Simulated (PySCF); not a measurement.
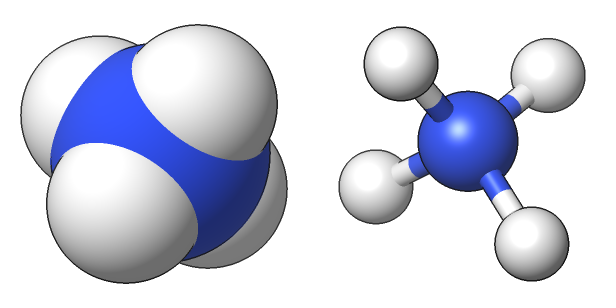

Two views of one molecule. Colours: nitrogen blue, hydrogen white.

State: charge +1, singlet. Geometry: a distorted geometry made from a computed GFN2-xTB structure, not a minimum.

Identify the structure.

Formula NH₄⁺. Its SMILES string is `[NH4+]`. Coordination: 1 N tetrahedral.

The PBE0/pcSseg-1 NMR shielding run behind this (5 atoms in its input) needed 1.2 s (wall time) on one thread (processor not recorded).
